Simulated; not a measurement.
# The band structure of 1T-PbClBr monolayer

1T-PbClBr monolayer, with a = 4.361 Å in the plane. These bands were taken from a PBE calculation by the program (a plane-wave cutoff of 420 eV and 18 × 18 × 1 k-points). Zero is the top of the valence band.

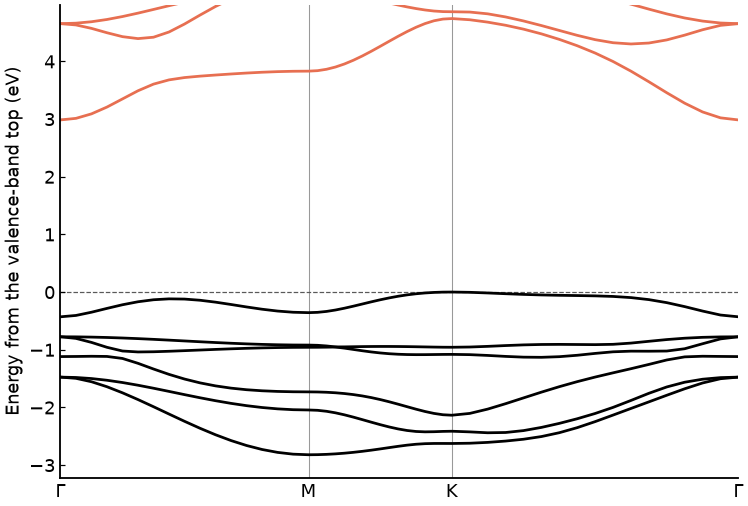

**Where on the path is the highest filled state?** At K.

**Where does the lowest empty state lie?** At Γ.

**Is the gap on this path direct, and how large is it?** Indirect, 2.98 eV; the smallest vertical gap is 3.41 eV.

PBE as a rule gives too small a gap, so the measured one is probably larger. Spin–orbit coupling is left out.

Run time: 30 s on 2 threads of Arm Neoverse V1, shared host (SCF, bands and DOS, PBE-D3(BJ), PbBrCl, 3 atoms, k-mesh 18×18×1, cutoff 420 eV).
